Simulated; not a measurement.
# Au-Ag-Au stack of (111) layers: electron–phonon coupling and resistivity, part 2 of 4

Aim: how strongly do electrons couple to phonons in Au-Ag-Au stack of (111) layers, and what resistivity does that give?

DFT LDA, scalar-relativistic, plane waves, PAW; PAW set soft_1.

So far: The starting structure; Relaxation.

### 3. Relaxing tightly for phonons

Residual forces and stress shift phonon frequencies, so the cell is relaxed again, with tight thresholds and the mesh and smearing of this input.

input.yaml reads:

```yaml
crystal:
  lattice:
    - [2.7535568219, -2.7485e-06, 0.0]
    - [-1.3767760307, 2.3846515328, 0.0]
    - [0.0, 0.0, 33.2454533171]
  atoms:
    - { symbol: Au, position: [0.0, 0.0, 0.1639140645] }
    - { symbol: Ag, position: [0.3333333333, 0.6666666667, 0.2364643648] }
    - { symbol: Au, position: [0.6666666667, 0.3333333333, 0.309014665] }
  periodic: [true, true, false]
kpoints:
  mp_grid: { grid: [12, 12, 1] }
hamiltonian:
  xc: lda
  pseudopotentials: { kind: paw, paw: { folder: soft_1 }, xc_functional: pbe }
scf:
  occupations: { method: methfessel_paxton, width: 0.2 }
output:
  forces: true
  stress: true
  eigenvalues: true
  write_density: true
  write_potential: true
  elf: true
  volumetric_format: npy
relax:
  adjacent_minimum: "off"
  f_tol: 0.001
  max_steps: 60
  cell: { stress_2d_tol: 0.002 }
```

Launch:

```console
$ dft run input.yaml --threads 8 --pin off --max-ram 20480MiB --backend cpu --events-out ev --progress --plain --runs-dir out
```

Numbers of over 12 decimals in the logs are rounded to 6 here.

The program printed:

```text
[the first part of the log is left out]
  E_aug_tail   = 0.003327  (compensation charges beyond the density's cutoff)
  E_ewald      = 126113.482186
  E_core_change = 1.770300  (= ΣΔE_core)
  E_smearing   = 0.002309  (= −TS)
  E_closure    = 0.000000  (closes the sum)
  Σ components = -33190.293152   (vs F -33190.293152, Δ=0.00e0)
[...]
--- 2D stress c σ (N/m, compression-positive) ---
        0.000129      -0.000000      -0.000000
       -0.000000       0.000129       0.000000
       -0.000000       0.000000       0.000000
  P = ½ c Tr σ = 0.0001 N/m
--- Band table (eV; the first three rows and the last of 19) ---
[...]
° read free of the cell's end (the report's vacuum.weakly_bound_levels)
[...]
--- Relaxed structure (5 steps of the walk, 4 accepted, 1 SCFs on fresh bases) ---
[...]
cell:  # Å, volume = 218.2028 Å³
    - [2.752952, -2.7478846120666446e-6, 0]
    - [-1.376474, 2.384128, 0]
    - [0, 0, 33.2454533171]
  atoms:
    - { symbol: Au, position: [0, 0, 0.163849] }
    - { symbol: Ag, position: [0.333333, 0.666667, 0.236464] }
    - { symbol: Au, position: [0.666667, 0.333333, 0.309080] }
```

It took 8.7 s on 8 threads of Arm Neoverse V2, shared host; peak memory 0.73 GiB; 61 s of CPU time.

Little changed from the start: no atom moved by 0.005 Å and no cell edge by 0.1 %.

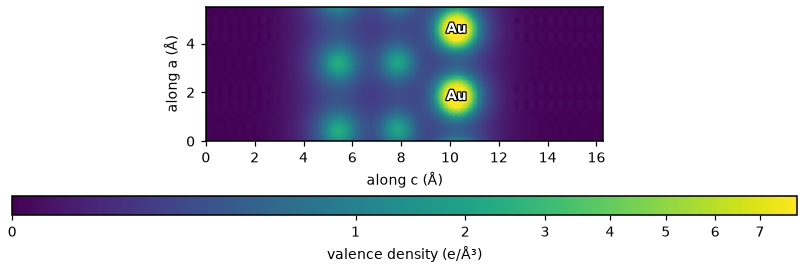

Valence density in the ca plane at fractional y = 0.333, with atoms of Au within 0.2 Å of it. It is the smooth field of the valence electrons, not physical close to the nuclei. The colour scale is stretched toward low values. The far vacuum is left out of the map.

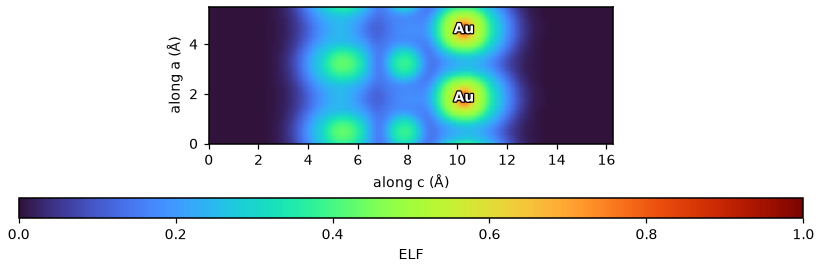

ELF in the ca plane at fractional y = 0.333, with atoms of Au within 0.2 Å of it. It is the smooth field of the valence electrons, not physical close to the nuclei. The far vacuum is left out of the map.

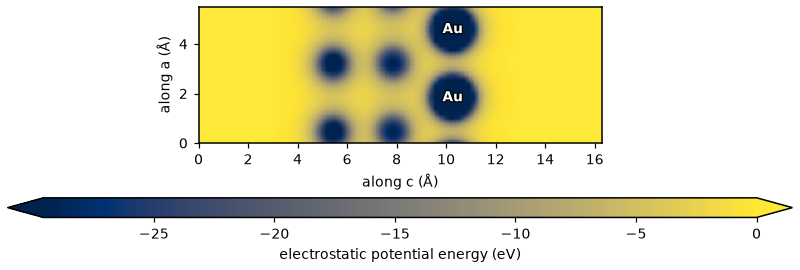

Electrostatic potential energy in the ca plane at fractional y = 0.333, with atoms of Au within 0.2 Å of it. With pseudopotentials it is smooth inside the atoms' cores, unlike the true potential. The far vacuum is left out of the map.

### 4. Phonons: q 2×2×1, k 6×6×1

Before any scattering is computed, the phonons show whether the structure is a minimum.

input.yaml reads:

```yaml
crystal:
  lattice:
    - [2.7529523431, -2.7479e-06, 0.0]
    - [-1.3764737918, 2.3841280385, 0.0]
    - [0.0, 0.0, 33.2454533171]
  atoms:
    - { symbol: Au, position: [0.0, 0.0, 0.1638489798] }
    - { symbol: Ag, position: [0.3333333333, 0.6666666667, 0.2364643648] }
    - { symbol: Au, position: [0.6666666667, 0.3333333333, 0.3090797497] }
  periodic: [true, true, false]
kpoints:
  mp_grid: { grid: [6, 6, 1] }
hamiltonian:
  xc: lda
  pseudopotentials: { kind: paw, paw: { folder: soft_1 }, xc_functional: pbe }
scf:
  occupations: { method: methfessel_paxton, width: 0.2 }
output:
  eigenvalues: true
phonons:
  method: dfpt
  qmesh: [2, 2, 1]
  temperatures: { t_max: 1000, t_step: 50 }
  qpath:
    path:
      - [0.0, 0.0, 0.0]
      - [0.5, 0.0, 0.0]
      - [0.33333333, 0.33333333, 0.0]
      - [0.0, 0.0, 0.0]
    npoints: 10
```

The program printed:

```text
Warning: crystal.symmetry: narrowed to the stabiliser of the run's FFT grids — unitary ops 12 → 6. A phonons.method: dfpt run fills in the rows of the dynamical matrix that it does not solve by its symmetry operations, which is exact only for operations that map its FFT grids onto themselves: filled in by any other, the frequencies could depend on the order in which like atoms are typed, or, by more than the grids' own error, on where the crystal sits among the grids' points. Excluded: 6 operations. The run can therefore solve more perturbations, solve them on more k-points, or both, and cost more. [rest of the remark cut]
[...]
Crystal: 3 atoms, lattice volume = 218.203 Å³
Basis set: ecut = 420 eV, 4269 PW (Γ), exchange–correlation on 40×40×450 points (8 copies of the dense FFT grid, shifted against one another)
Bands: 35, of which v1, the nominal top of the filled ones, is band 29 counted from 1 (28 counted from 0)
Symmetry: 12 space group operations
k-points: 7 of 36 (irreducible under 6 space group operations, time reversal used)
[...]
SCF iter   1: F=—  HF=-33191.324151 eV  |F-HF|=—  |Δ(HF+E_count)|=         —  Δρ=4.09e-2  dr2=3.96e0  ethr=3.10e-3  ⟨swp⟩=14.9  Hψ=1808  notcnv=0
[...]
SCF iter  14: F=-33190.150755 eV  HF=-33190.150755 eV  |F-HF|=6.18e-10  |Δ(HF+E_count)|=  6.77e-10  S|Δr|=    0.00e0  Δρ=4.38e-8  dr2=3.31e-12  ethr=1.00e-12  ⟨swp⟩=22.7  Hψ=2120  notcnv=0
SCF 1 converged in 14 iterations: F = -33190.150755 eV  dr2 = 3.31e-12
[...]
phonons: the bands overlap, so this run is a metal and interpolates without the dipole-dipole term. If the crystal is really an insulator or semiconductor, its LO-TO splitting is missing
NSCF: frozen V_eff on 7 k-points
[...]
DFPT response loops at q = (0, 0, 0) (fractional): preconditioner auto → none (partly filled bands, converged f_vac=0.738); β = 0.50; Broyden in place of MSR1
[...]
SCF converged after 14 iterations
Stability not checked: this state was not tested for a lower state beside it, because cold or Methfessel-Paxton smearing, or corrected tetrahedra, fill the levels in a way that the test cannot read (fill_not_monotonic; see scf.lower_state_search)
Free energy (F): -33190.150755 eV
[...]
Internal energy: -33190.134362 eV  (E = F + TS)
E sigma→0 (E₀):  -33190.146657 eV
Entropy (-TS):   -0.016393 eV (-5.464 meV/atom)
Fermi energy:    -5.066698 eV
[...]
--- Band table (eV; the first three rows and the last of 7) ---
  k-point 0: bands = [... 25 lower, -7.9744, -7.9744, -7.7784, -7.7784, -7.4251, -5.7012, -0.7661 (-0.7673°), -0.1784 (-0.2030°), ... 2 higher]
  k-point 1: bands = [... 25 lower, -8.9678, -8.5391, -8.0927, -7.8504, -6.1955, -3.8011, -0.2040 (-0.2046°), 0.5767 (0.5497°), ... 2 higher]
  k-point 2: bands = [... 25 lower, -8.0190, -7.8087, -7.7459, -7.7251, -4.5087, -0.8288, 1.5708 (1.5707°), 2.5758 (2.5743°), ... 2 higher]
  k-point 6: bands = [... 25 lower, -8.1258, -8.1258, -1.8789, -1.8789, -0.5047, 0.2479, 0.2479, 0.5160, ... 2 higher]
  ° read free of the cell's end (the report's vacuum.weakly_bound_levels)
--- Phonons (Γ-DFPT): 6 representative perturbations + reference (Σ response iterations 32) ---
  ASR residual: 6.137e-5 → 0.000e0 eV/Å²; symmetrization residual: 1.074e-4 eV/Å²
  The last average, over the group as it would stand without the narrowing to the FFT grids, took up to 1.562e-5 eV/Å² of the zone centre's force constants
  ASR residual per site (eV/Å²): 2.50e-5 6.14e-5 2.88e-5
  Γ frequencies (cm⁻¹): 0.00 0.00 0.00 21.99 21.99 55.79 55.79 57.14 145.56
--- Phonons (arbitrary-q DFPT): 2 irreducible q on the 2×2×1 mesh ---
  q = [0.0000, 0.0000, 0.0000] (star 1, of the zone-centre solve; hermiticity 1.63e-5, symmetrization 8.14e-6, taken by the last average 2.37e-6): -0.00 0.00 0.00 21.99 21.99 55.79 55.79 57.14 145.56
  q = [0.0000, -0.5000, 0.0000] (star 3, 9 solved perturbations in 159 linear systems a pass and spin channel, the states on 20 of 36 k-point pairs; hermiticity 2.99e-6, symmetrization 1.49e-6, taken by the last average 7.18e-7): 64.15 67.43 83.58 89.61 106.06 106.33 172.82 177.50 206.72
  sum rule: each row above includes the acoustic sum rule's correction from the zone centre's row sums; it moved no ω² by more than (0.39 cm⁻¹)²
  mesh force constants: q→R imaginary residual 9.85e-18; ASR residual 6.137e-5 → 0.000e0 eV/Å²; symmetrization residual 1.066e-14 eV/Å²
  interpolated dispersion: 31 rows × 9 modes
  density of states and harmonic sums: on the 26×26×1 q-mesh, interpolated from the force constants of a 2×2×1 supercell (no non-analytic term)
  largest difference from the sums on the solved wave vectors: F 1.12e-1 eV, S 1.74e-4 and C_V 6.20e-5 eV/K
  zero-point energy: 0.059350 eV/cell   skipped modes (ω ≤ 0): 6, of them read as no rigid motion or as one in doubt: 3 (2.663e-2 modes/cell left out, lowest -7.48 cm⁻¹)   left out of the sums: 3.45e-3 of the cell's modes: C_V's classical limit lies that fraction below 3 k_B per atom; for a crystal, a wire or a layer, F and S can be off by more, and a phonons.interpolated_qmesh denser along its periods is the remedy for the sampling
```

Wall time 34 s (8 threads); peak memory 1.1 GiB.

This step gave:

```
zero point energy                                       : 0.05935 eV/cell
share of imaginary modes                                : 0.0015
highest frequency on the path or at a solved wavevector : 206.7 cm⁻¹
```

Solved on the 2×2×1 mesh alone; all other wavevectors are interpolated. The phonon branches at the labelled points (cm⁻¹):

| point | branch 1 | branch 2 | branch 3 | branch 4 | branch 5 | branch 6 | branch 7 | branch 8 | branch 9 |
| --- | --- | --- | --- | --- | --- | --- | --- | --- | --- |
| Γ | 0 | 0 | 0 | 22 | 22 | 56 | 56 | 57 | 146 |
| M | 64 | 67 | 84 | 90 | 106 | 106 | 173 | 178 | 207 |
| K | 69 | 69 | 94 | 143 | 145 | 145 | 155 | 173 | 173 |
| Γ | 0 | 0 | 0 | 22 | 22 | 56 | 56 | 57 | 146 |

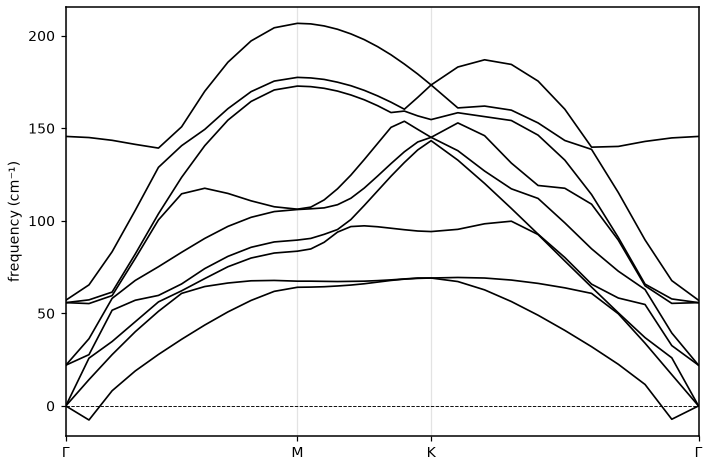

Phonon branches along the path.

Among the solved wavevectors the lowest mode, translations apart, is 22 cm⁻¹, so these are real on this k mesh.

### 5. Electron–phonon run: q 3×3×1, k 9×9×1, scattering 18×18×1

Phonons, couplings and the Boltzmann equation in one run.

input.yaml: that of step 4 with these lines changed.

```diff
@@ -11,3 +11,3 @@
 kpoints:
-  mp_grid: { grid: [6, 6, 1] }
+  mp_grid: { grid: [9, 9, 1] }
 hamiltonian:
@@ -21,3 +21,3 @@
   method: dfpt
-  qmesh: [2, 2, 1]
+  qmesh: [3, 3, 1]
   temperatures: { t_max: 1000, t_step: 50 }
@@ -30 +30,4 @@
     npoints: 10
+  electrical_resistivity:
+    mesh: [18, 18, 1]
+    temperatures: [20.0, 50.0, 77.0, 100.0, 150.0, 200.0, 300.0, 400.0, 600.0, 800.0]
```

The program printed:

```text
[...]
Crystal: 3 atoms, lattice volume = 218.203 Å³
Basis set: ecut = 420 eV, 4269 PW (Γ), exchange–correlation on 40×40×450 points (8 copies of the dense FFT grid, shifted against one another)
Bands: 35, of which v1, the nominal top of the filled ones, is band 29 counted from 1 (28 counted from 0)
Symmetry: 12 space group operations
k-points: 12 of 81 (irreducible under 6 space group operations, time reversal used)
[...]
SCF iter   1: F=—  HF=-33191.303342 eV  |F-HF|=—  |Δ(HF+E_count)|=         —  Δρ=3.98e-2  dr2=3.74e0  ethr=3.10e-3  ⟨swp⟩=16.4  Hψ=3326  notcnv=0
[...]
SCF iter  12: F=-33190.197148 eV  HF=-33190.197148 eV  |F-HF|=2.55e-10  |Δ(HF+E_count)|=  3.71e-10  S|Δr|=    0.00e0  Δρ=6.17e-8  dr2=9.54e-12  ethr=1.00e-12  ⟨swp⟩=22.6  Hψ=4179  notcnv=0
SCF 1 converged in 12 iterations: F = -33190.197148 eV  dr2 = 9.54e-12
[...]
WARN: eigensolver did not converge (k=3): 1 band(s) unlocked after 2 eigensolves, warm-restarted (20 sweeps on the last) at ethr=3.43e-12 eV (storage-precision floor; scheduled 1.00e-12 eV) (lowest unlocked band 34, counted from 0; max residual 1.71e-5 eV among the unlocked bands, 1.71e-5 eV over every band; other slots of this pass that fall short are told together in one closing line; warning suppressed until the next SCF loop or pass starts)
WARN: eigensolver did not converge in 3 slots of this pass, the one above among them; of largest residual over every band (k=10): 1 band(s) unlocked (lowest unlocked band 34, counted from 0; max residual 8.12e-4 eV among the unlocked bands, 8.12e-4 eV over every band); of lowest unlocked band (k=3): band 34
[...]
k-points: 12 of 81
SCF iter   1: F=—  HF=-33191.303342 eV  |F-HF|=—  |Δ(HF+E_count)|=         —  Δρ=3.98e-2  dr2=3.74e0  ethr=3.10e-3  ⟨swp⟩=16.4  Hψ=3326  notcnv=0
[...]
SCF iter  12: F=-33190.197148 eV  HF=-33190.197148 eV  |F-HF|=2.91e-10  |Δ(HF+E_count)|=  3.71e-10  S|Δr|=    0.00e0  Δρ=6.21e-8  dr2=9.61e-12  ethr=1.00e-12  ⟨swp⟩=3.9  Hψ=1944  notcnv=0
SCF 2 converged in 12 iterations: F = -33190.197148 eV  dr2 = 9.61e-12
[...]
SCF converged after 12 iterations
[...]
Free energy (F): -33190.197148 eV
[...]
Internal energy: -33190.192116 eV  (E = F + TS)
E sigma→0 (E₀):  -33190.195890 eV
Entropy (-TS):   -0.005032 eV (-1.677 meV/atom)
Fermi energy:    -5.548056 eV
[...]
--- Band table (eV; the first three rows and the last of 12) ---
  k-point 0: bands = [... 25 lower, -7.9102, -7.9102, -7.7134, -7.7134, -7.3845, -5.6735, -0.7411 (-0.7424°), -0.1646 (-0.1906°), ... 2 higher]
  k-point 1: bands = [... 25 lower, -8.5622, -8.3536, -7.9636, -7.7493, -6.6237, -4.6444, -0.4931 (-0.4941°), 0.1720 (0.1447°), ... 2 higher]
  k-point 2: bands = [... 25 lower, -8.7169, -8.3304, -8.1108, -7.8251, -5.6545, -2.8045, 0.2702 (0.2698°), 1.1729 (1.1429°), ... 2 higher]
  k-point 11: bands = [... 25 lower, -8.0592, -8.0592, -1.8347, -1.8347, -0.4579, 0.2906, 0.2906, 0.5571, ... 2 higher]
  ° read free of the cell's end (the report's vacuum.weakly_bound_levels)
[...]
ASR residual: 7.535e-5 → 0.000e0 eV/Å²; symmetrization residual: 2.514e-7 eV/Å²
[...]
ASR residual per site (eV/Å²): 7.52e-5 2.87e-5 7.54e-5
  Γ frequencies (cm⁻¹): 0.00 0.00 0.00 23.21 23.21 52.64 52.64 67.83 143.71
--- Phonons (arbitrary-q DFPT): 3 irreducible q on the 3×3×1 mesh ---
[...]
interpolated dispersion: 31 rows × 9 modes
[...]
zero-point energy: 0.057575 eV/cell   skipped modes (ω ≤ 0): 3   left out of the sums: 4.57e-4 of the cell's modes: C_V's classical limit lies that fraction below 3 k_B per atom; for a crystal, a wire or a layer, F and S can be off by more, and a phonons.interpolated_qmesh denser along its periods is the remedy for the sampling
--- Electrical resistivity: potentials and phonons of a 3×3×1 supercell ---
  scattering by harmonic phonons alone, with no dipole-dipole term; scattering by other electrons, impurities, surfaces and spin disorder is left out, and so is spin–orbit coupling
  the resistivity is that of a variational response, whose dependence on the energy is improved iteratively
  tensors lie in the sheet's plane, the Hall coefficient along its normal; that, the resistivity and the plasma energy are of the whole cell, vacuum included; the cell is 33.245 Å high
  at the Fermi level of each mesh (of a tensor half of its trace):
           mesh   spin    states/(eV spin)  plasma energy (eV)         λ      λ_tr    ħω_log (meV)
        18×18×1                     0.4765              4.5871    0.3041    0.2060           4.553
          9×9×1                     0.4839              4.6897    0.3277    0.1997           4.003
  resistivity on the deck's mesh, µΩ·cm:
     T (K)       trace/2  mesh converged            xx            yy            zz    lowest order   relaxation time
     20.00     1.4522e-1              no     1.4522e-1     1.4522e-1      0.0000e0       3.0712e-1         2.5727e-1
     50.00      1.0344e0              no      1.0344e0      1.0344e0      0.0000e0        1.4673e0          1.6952e0
     77.00      1.9813e0              no      1.9813e0      1.9813e0      0.0000e0        2.6225e0          3.1753e0
    100.00      2.7780e0              no      2.7780e0      2.7780e0      0.0000e0        3.5934e0          4.4143e0
    150.00      4.4518e0              no      4.4518e0      4.4518e0      0.0000e0        5.6515e0          7.0176e0
    200.00      6.0748e0              no      6.0748e0      6.0748e0      0.0000e0        7.6657e0          9.5467e0
    300.00      9.2481e0              no      9.2481e0      9.2481e0      0.0000e0        1.1634e1          1.4501e1
    400.00      1.2365e1              no      1.2365e1      1.2365e1      0.0000e0        1.5567e1          1.9380e1
    600.00      1.8502e1              no      1.8502e1      1.8502e1      0.0000e0        2.3419e1          2.8999e1
    800.00      2.4558e1              no      2.4558e1      2.4558e1      0.0000e0        3.1314e1          3.8497e1
  sheet resistance at 20 K: 0.4368 Ω
  mean free path at 20 K (of a tensor half of its trace): 2420 nm by what each carries, 1923 by the Fermi surface alone
  Hall coefficient in a weak field at 20 K (along the normal): -2.332e-10 m³/C (as a tensor it moves by 22.4 % between the two finest meshes); by each state's relaxation time: (none: it, or that of a finer mesh, parts from a neighbouring mesh's by over half of the finer one's); by a constant relaxation time: -5.115e-10 m³/C
  sheet resistance at 50 K: 3.112 Ω
[...]
sheet resistance at 77 K: 5.960 Ω
[...]
sheet resistance at 100 K: 8.356 Ω
[...]
sheet resistance at 150 K: 13.39 Ω
[...]
sheet resistance at 200 K: 18.27 Ω
[...]
sheet resistance at 300 K: 27.82 Ω
[...]
sheet resistance at 400 K: 37.19 Ω
[...]
sheet resistance at 600 K: 55.65 Ω
[...]
sheet resistance at 800 K: 73.87 Ω
[...]
the resistivity times a path that all electrons share, by the Fermi surface of the deck's mesh alone (half of the trace): 2.793e-15 Ω·m²
  not converged in the mesh (λ; λ_tr; the resistivity at 20 K by 14.00 %; the resistivity at 50 K by 14.03 %; the resistivity at 77 K by 12.74 %; the resistivity at 100 K by 12.22 %; the resistivity at 150 K by 11.68 %; the resistivity at 200 K by 11.37 %; the resistivity at 300 K by 10.77 %; the resistivity at 400 K by 10.04 %; the resistivity at 600 K by 8.17 %; the resistivity at 800 K by 6.33 %): between neighbou [...]
  vibrations of 9 cells: unjudged by the run; compare a larger repeat
  the changes of the potential over all sites missed a rigid shift's by 0.57 % (the site terms' by 0.03 %)
```

Elapsed: 2.5 min, on 8 threads; peak memory 2.1 GiB.

Numbers from this step:

```
zero point energy                                       : 0.05757 eV/cell
share of imaginary modes                                : 0
highest frequency on the path or at a solved wavevector : 207.3 cm⁻¹
cell height                                             : 33.24 Å
sheet resistance 300K                                   : 27.82 Ω/square, mean in the plane
resistivity at 300 K                                    : 9.248 μΩ cm, mean of the axes, of the whole cell with its vacuum
coupling constant λ                                     : 0.3041
density of states at the Fermi level                    : 0.4765 states/eV a spin and cell
log mean phonon energy ħω_log                           : 4.553 meV
transport coupling constant λ_tr                        : 0.206, 0.206, 0 (xx, yy, zz)
Drude plasma energy                                     : 4.587, 4.587, 0 eV (xx, yy, zz), of the whole cell with its vacuum
second-moment phonon energy ħω₂                         : 8.147 meV, from the broadened α²F curve
```

The Eliashberg function α²F has structure finer than the step of the table below, so its rows give means over 2 meV, whole bins alone (the curve runs from 0.1 to 25.6 meV). Peaks (meV: height): α²F 7.5: 0.435, 13.2: 0.132; α²F tr 7.5: 0.307, 11.9: 0.0771, 13.2: 0.108, 19.4: 0.0496.

Table of Eliashberg function α²F by phonon energy; means over each step:

| phonon energy (meV) | α²F | α²F tr |
| --- | --- | --- |
| 2 | 0.0506 | 0.0214 |
| 4 | 0.0378 | 0.0226 |
| 6 | 0.0588 | 0.0428 |
| 8 | 0.0966 | 0.0723 |
| 10 | 0.0309 | 0.0416 |
| 12 | 0.0514 | 0.0603 |
| 14 | 0.0506 | 0.0501 |
| 16 | 0.0131 | 0.0129 |
| 18 | 0.0350 | 0.0269 |
| 20 | 0.0351 | 0.0330 |
| 22 | 0.00800 | 0.00705 |
| 24 | 0.0122 | 0.00959 |

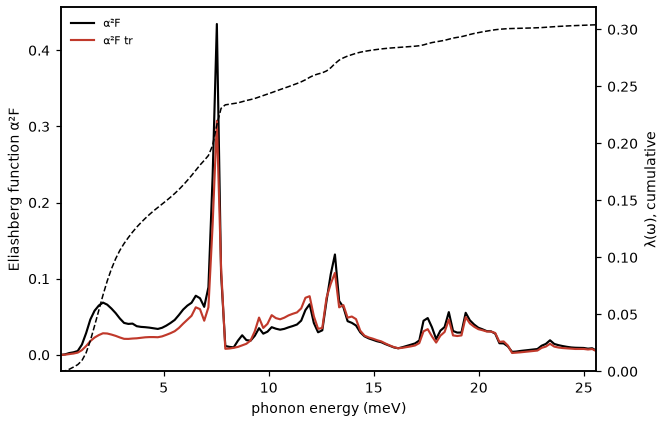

Eliashberg function α²F, plotted against phonon energy. The dashed line is the running λ.

Of the whole cell with its vacuum, so only the sheet resistance is a property of the layer; the means are those of the plane. Resistivity, by row:

| T (K) | ρ_xx (μΩ cm) | ρ_yy | ρ_zz | ρ by Ziman's lowest order, mean | ρ by relaxation times, mean | within 2 % of the coarser mesh |
| --- | --- | --- | --- | --- | --- | --- |
| 20 | 0.1452 | 0.1452 | - | 0.3071 | 0.2573 | no |
| 50 | 1.034 | 1.034 | - | 1.467 | 1.695 | no |
| 77 | 1.981 | 1.981 | - | 2.623 | 3.175 | no |
| 100 | 2.778 | 2.778 | - | 3.593 | 4.414 | no |
| 150 | 4.452 | 4.452 | - | 5.652 | 7.018 | no |
| 200 | 6.075 | 6.075 | - | 7.666 | 9.547 | no |
| 300 | 9.248 | 9.248 | - | 11.63 | 14.5 | no |
| 400 | 12.37 | 12.37 | - | 15.57 | 19.38 | no |
| 600 | 18.5 | 18.5 | - | 23.42 | 29 | no |
| 800 | 24.56 | 24.56 | - | 31.31 | 38.5 | no |

The self-energy step met imaginary modes, so this run fell back to plain Fourier phonons and is not comparable with runs that kept it. Some states were left unconverged by the eigensolver. By its own test the run is not converged in the mesh. λ = 0.304 and 27.8 Ω per square at 300 K. The run's own test puts 11 % between its two finest meshes on the component of the resistivity at 300 K that moves most, so it is not converged.

(Continued in part 3 of 4.)

[Logs are printed without paths, hosts, clocks, repeated set-up lines and the standing remarks that a program may print on its own settings, such as how far it seeks lower states.]

[Hosts, paths, dates, database ids (printed as entryN), source tags and the programs' standing remarks are cut or masked in the printed files.]
